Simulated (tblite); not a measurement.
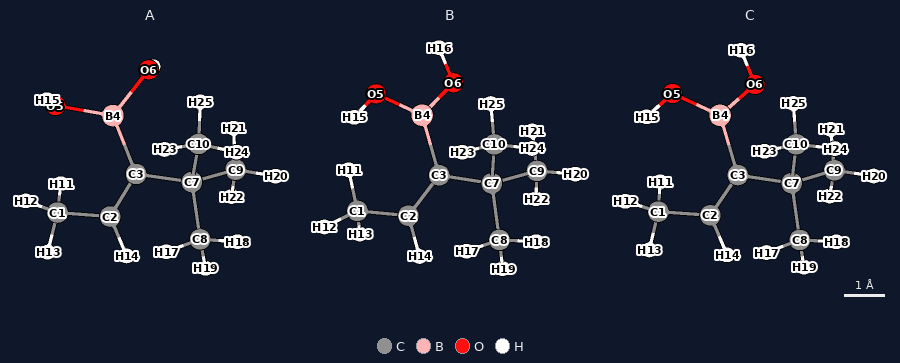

3 geometries from one relaxation of C$_{7}$H$_{15}$BO$_{2}$, in shuffled order. A ball-and-stick model, seen at a tilt.

All numbers below come from tblite, GFN2-xTB geometry optimisation, gas phase. 

**Order the frames from highest to lowest energy.**

A, C, B. They are steps 0, 26, 128, at +35.8 kcal/mol, +3.09 kcal/mol relative to the last. Over 128 geometry steps the energy falls by 35.8 kcal/mol. The largest moves after the best rigid fit, 0.81 Å, are those of O6 and H11. By element the largest moves are O 0.81 Å, H 0.80 Å, B 0.29 Å, C 0.12 Å. Among the contacts that change: B4–O6 1.470 → 1.351 Å, B4–O5 1.466 → 1.367 Å, C10–H23 1.127 → 1.089 Å, C3–C7 1.562 → 1.524 Å. Bond angles that change, for instance: B4–O5–H15 105.0° → 115.7°, B4–O6–H16 104.5° → 113.4°, B4–C3–C7 119.6° → 116.4°. Among other motions, groups turn about B4–O5 by about 90°, B4–O6 by about 90°, C1–C2 by about 50°.

The GFN2-xTB geometry optimisation behind this (25 atoms in its input) took 2 s of wall time on one thread of Arm Neoverse N1, with a peak memory of 0.18 GiB. The host was shared with other jobs, which can slow a run.
